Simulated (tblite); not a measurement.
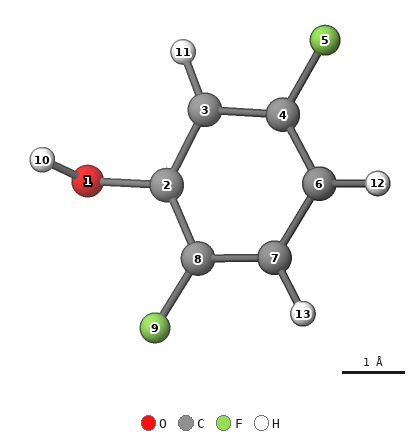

*The structure as given in the input (ball-and-stick view, seen at a tilt; atoms are numbered from 1 in the order of the input).*

# C$_{6}$H$_{4}$F$_{2}$O: geometry relaxation

System: C$_{6}$H$_{4}$F$_{2}$O (2,5-difluorophenol).
Method: GFN2-xTB geometry optimisation, gas phase (tblite 0.8.0).

**Input**
```
{"job": {"xc": "GFN2-xTB", "basis": "xTB", "kind": "relax"}, "charge": 0, "multiplicity": 1}
O      2.269200    -0.600700    -1.002000
C      0.973800    -0.220800    -0.529600
C      0.156800    -1.261900    -0.106500
C     -1.119500    -0.875700     0.351800
F     -2.000400    -1.888600     0.788500
C     -1.559400     0.395800     0.535700
C     -0.641500     1.408900     0.151700
C      0.625600     1.113300    -0.326000
F      1.504500     2.052900    -0.713200
H      2.899700    -0.904700    -0.270600
H      0.381400    -2.298100    -0.228100
H     -2.527500     0.639200     0.951400
H     -0.980400     2.442300     0.325900
```

The first line tells a small driver script what to run in tblite; the rest is the geometry in Å.

Hardware: 1 CPU thread, shared host.

Launch command:
```bash
OMP_NUM_THREADS=1 python <driver script> task.json out
```

**Output**
```
step      E/eV     max force
  0    -772.33546    2.879
  1    -772.60649    1.131
  2    -772.66795    0.894
  3    -772.70932    0.487
  4    -772.72560    0.332
  5    -772.73150    0.278
  6    -772.74163    0.238
  7    -772.74806    0.187
  8    -772.75238    0.184
  9    -772.75482    0.200
 10    -772.75806    0.221
 11    -772.76332    0.244
 12    -772.77152    0.417
 13    -772.78349    0.711
 14    -772.80604    0.786
 15    -772.83624    0.666
 16    -772.86751    0.613
 17    -772.71584    3.062
 18    -772.89228    0.362
 19    -772.90376    0.278
 20    -772.90580    1.592
 21    -772.93466    0.221
 22    -772.94201    0.156
 23    -772.94649    0.511
 24    -772.94959    0.158
 25    -772.95125    0.095
 26    -772.95340    0.107
 27    -772.95446    0.089
 28    -772.95538    0.080
 29    -772.95619    0.069
 30    -772.95701    0.067
 31    -772.95789    0.086
 32    -772.95881    0.104
 33    -772.95965    0.108
 34    -772.96036    0.093
 35    -772.96101    0.068
 36    -772.96157    0.052
 37    -772.96198    0.046
 38    -772.96227    0.047
 39    -772.96249    0.041
 40    -772.96266    0.038
 41    -772.96276    0.026
 42    -772.96282    0.018
 43    -772.96287    0.017
 44    -772.96291    0.021
 45    -772.96295    0.018
 46    -772.96297    0.009
 47    -772.96298    0.005
 48    -772.96298    0.004
 49    -772.96298    0.004
```

**Trajectory as extended XYZ (Å, eV, eV/Å), 8 of the 12 frames kept, from step=0 to step=49**
```
13
Properties=species:S:1:pos:R:3:forces:R:3 step=0 energy=-772.33546
O     2.2692   -0.6007   -1.0020   -0.2670   0.3820   1.2490
C     0.9738   -0.2208   -0.5296    2.2770  -1.7180   0.3940
C     0.1568   -1.2619   -0.1065   -1.7130   1.3230  -0.0070
C    -1.1195   -0.8757    0.3518   -0.4650  -2.4020   0.7180
F    -2.0004   -1.8886    0.7885    1.1390   0.9250  -0.6520
C    -1.5594    0.3958    0.5357    1.2910   1.4450  -0.5650
C    -0.6415    1.4089    0.1517   -0.9230   0.4330   0.5970
C     0.6256    1.1133   -0.3260   -0.5470  -0.2640  -0.4080
F     1.5045    2.0529   -0.7132   -0.3350   0.1060   0.2680
H     2.8997   -0.9047   -0.2706   -1.4470   0.5760  -1.1660
H     0.3814   -2.2981   -0.2281    0.2620  -0.1860   0.0090
H    -2.5275    0.6392    0.9514    0.2140  -0.1170  -0.1520
H    -0.9804    2.4423    0.3259    0.5140  -0.5030  -0.2840
13
Properties=species:S:1:pos:R:3:forces:R:3 step=8 energy=-772.75238
O     2.2425   -0.5165   -0.9796    0.1140   0.0740  -0.0040
C     1.0058   -0.2488   -0.4664    0.1070  -0.0440  -0.0170
C     0.1216   -1.2578   -0.1058   -0.0280  -0.0100   0.0280
C    -1.1236   -0.9123    0.3853   -0.0180   0.0260   0.0450
F    -1.9710   -1.8938    0.7501    0.0170   0.0170  -0.0290
C    -1.5171    0.4055    0.5342   -0.1060  -0.0190  -0.0020
C    -0.6457    1.4087    0.1594    0.0270   0.0350   0.0290
C     0.5983    1.0779   -0.3346    0.0160  -0.0490  -0.0330
F     1.4488    2.0581   -0.6785    0.0510   0.0620  -0.0120
H     2.8149   -0.9133   -0.3149   -0.0370  -0.1670  -0.0690
H     0.3931   -2.2968   -0.2153    0.0340   0.0390   0.0310
H    -2.4897    0.6419    0.9288   -0.0680  -0.0360   0.0340
H    -0.8954    2.4492    0.2665   -0.1090   0.0710  -0.0030
13
Properties=species:S:1:pos:R:3:forces:R:3 step=13 energy=-772.78349
O     2.2942   -0.4345   -0.9573   -0.1920  -0.3840   0.5670
C     1.0333   -0.2437   -0.4621   -0.1060   0.3190   0.0780
C     0.1414   -1.2482   -0.0844    0.1000   0.1420  -0.0390
C    -1.1152   -0.9006    0.4032    0.1160  -0.0220  -0.2180
F    -1.9648   -1.9013    0.7230    0.1270   0.1320   0.0340
C    -1.5405    0.4136    0.5363    0.2280  -0.0510   0.0490
C    -0.6506    1.4171    0.1705   -0.1450  -0.0280  -0.1830
C     0.5946    1.0785   -0.3339   -0.1320   0.2150   0.1330
F     1.4409    2.0744   -0.6678   -0.0900  -0.0920  -0.0090
H     2.7693   -1.0595   -0.3863   -0.1230  -0.0040  -0.4100
H     0.4159   -2.2897   -0.1833   -0.0420   0.0710   0.0690
H    -2.5238    0.6259    0.9415    0.2370  -0.0060  -0.1420
H    -0.9122    2.4699    0.2295    0.0230  -0.2920   0.0720
13
Properties=species:S:1:pos:R:3:forces:R:3 step=22 energy=-772.94201
O     2.3443   -0.4007   -0.7718    0.0200  -0.0110   0.0260
C     1.0663   -0.1889   -0.3883    0.0040   0.0550   0.0300
C     0.1857   -1.2098   -0.0515    0.0270   0.0260   0.0100
C    -1.0886   -0.8934    0.3832    0.0270  -0.0010   0.0570
F    -1.9172   -1.9042    0.7007   -0.0490  -0.0750   0.0560
C    -1.5291    0.4062    0.5249   -0.0150   0.0730  -0.1190
C    -0.6784    1.4292    0.1370    0.0910   0.0010   0.0700
C     0.5933    1.1287   -0.3122    0.0040   0.0340   0.0040
F     1.4133    2.1388   -0.6654   -0.0400  -0.0730   0.0210
H     2.6098   -1.3198   -0.6370   -0.1360   0.0250  -0.0720
H     0.4712   -2.2487   -0.1101    0.0930  -0.0030  -0.0220
H    -2.5133    0.5986    0.9165   -0.0280   0.0470  -0.0570
H    -0.9747    2.4661    0.2029    0.0020  -0.0970  -0.0040
13
Properties=species:S:1:pos:R:3:forces:R:3 step=26 energy=-772.95340
O     2.3529   -0.4054   -0.7340   -0.0290   0.0930  -0.0450
C     1.0734   -0.1779   -0.3673    0.0070  -0.0280  -0.0270
C     0.1945   -1.2043   -0.0403    0.0050   0.0000   0.0350
C    -1.0847   -0.8974    0.3875   -0.0080   0.0050   0.0110
F    -1.9115   -1.9137    0.7057    0.0280   0.0540   0.0110
C    -1.5292    0.4052    0.5076   -0.0240  -0.0500   0.0470
C    -0.6737    1.4294    0.1393   -0.0340  -0.0300   0.0130
C     0.5992    1.1379   -0.3049    0.0100  -0.0340   0.0410
F     1.4072    2.1514   -0.6641    0.0620  -0.0150   0.0110
H     2.5519   -1.3471   -0.6951    0.0040  -0.0710  -0.0270
H     0.4975   -2.2403   -0.1010    0.0350   0.0480   0.0050
H    -2.5123    0.6042    0.8984   -0.0530   0.0200  -0.0750
H    -0.9828    2.4601    0.1974   -0.0040   0.0080   0.0000
13
Properties=species:S:1:pos:R:3:forces:R:3 step=35 energy=-772.96101
O     2.3404   -0.4079   -0.7614    0.0120   0.0460  -0.0050
C     1.0741   -0.1766   -0.3545    0.0200  -0.0200  -0.0550
C     0.2013   -1.2022   -0.0146    0.0170  -0.0040   0.0210
C    -1.0811   -0.8979    0.4071    0.0030   0.0060  -0.0190
F    -1.9054   -1.9154    0.7271    0.0190   0.0650   0.0040
C    -1.5339    0.4048    0.5019   -0.0220  -0.0460  -0.0290
C    -0.6733    1.4305    0.1459   -0.0160  -0.0260   0.0130
C     0.6066    1.1401   -0.2800    0.0070  -0.0360   0.0120
F     1.4266    2.1453   -0.6353    0.0070   0.0230   0.0260
H     2.5312   -1.3536   -0.7534   -0.0090  -0.0080  -0.0100
H     0.5228   -2.2319   -0.0811   -0.0470   0.0060   0.0370
H    -2.5393    0.6063    0.8318    0.0060  -0.0020   0.0130
H    -0.9875    2.4604    0.1956    0.0020  -0.0030  -0.0070
13
Properties=species:S:1:pos:R:3:forces:R:3 step=40 energy=-772.96266
O     2.3399   -0.4047   -0.7755    0.0090  -0.0360   0.0090
C     1.0762   -0.1786   -0.3589   -0.0040   0.0080   0.0110
C     0.2056   -1.2023   -0.0067   -0.0100   0.0000  -0.0240
C    -1.0783   -0.8957    0.4077   -0.0030  -0.0020   0.0000
F    -1.9028   -1.9085    0.7357   -0.0040  -0.0180   0.0070
C    -1.5375    0.4036    0.4929   -0.0020   0.0110   0.0000
C    -0.6735    1.4287    0.1461    0.0000   0.0010  -0.0120
C     0.6087    1.1375   -0.2732   -0.0070   0.0110  -0.0140
F     1.4297    2.1472   -0.6165    0.0050  -0.0030   0.0140
H     2.5304   -1.3515   -0.7706   -0.0010   0.0330  -0.0140
H     0.5159   -2.2351   -0.0636    0.0120  -0.0050   0.0140
H    -2.5447    0.6023    0.8176   -0.0050   0.0050   0.0100
H    -0.9871    2.4590    0.1942    0.0100  -0.0040  -0.0030
13
Properties=species:S:1:pos:R:3:forces:R:3 step=49 energy=-772.96298
O     2.3406   -0.4046   -0.7725    0.0010  -0.0010   0.0000
C     1.0758   -0.1787   -0.3590    0.0010   0.0000   0.0040
C     0.2044   -1.2023   -0.0081    0.0000  -0.0020  -0.0010
C    -1.0796   -0.8960    0.4068    0.0010  -0.0010   0.0000
F    -1.9014   -1.9101    0.7389   -0.0010   0.0020   0.0010
C    -1.5393    0.4037    0.4902    0.0000  -0.0020  -0.0010
C    -0.6746    1.4282    0.1428   -0.0020  -0.0010  -0.0010
C     0.6083    1.1374   -0.2741    0.0000   0.0010   0.0000
F     1.4324    2.1475   -0.6080    0.0030   0.0000   0.0000
H     2.5285   -1.3511   -0.7815    0.0000   0.0030  -0.0010
H     0.5188   -2.2345   -0.0558    0.0000  -0.0020  -0.0020
H    -2.5457    0.6034    0.8174    0.0010   0.0020   0.0010
H    -0.9857    2.4591    0.1918   -0.0020   0.0000  -0.0010
```

**Results in brief**

```tsv
quantity	value
outcome	converged
total energy	−772.9630 eV
peak memory	0.18 GiB
```

The GFN2-xTB geometry optimisation behind this (13 atoms in its input) took 0.31 s (wall time) on one thread of AMD EPYC 7B13. The machine was shared with other jobs, which can slow a run.
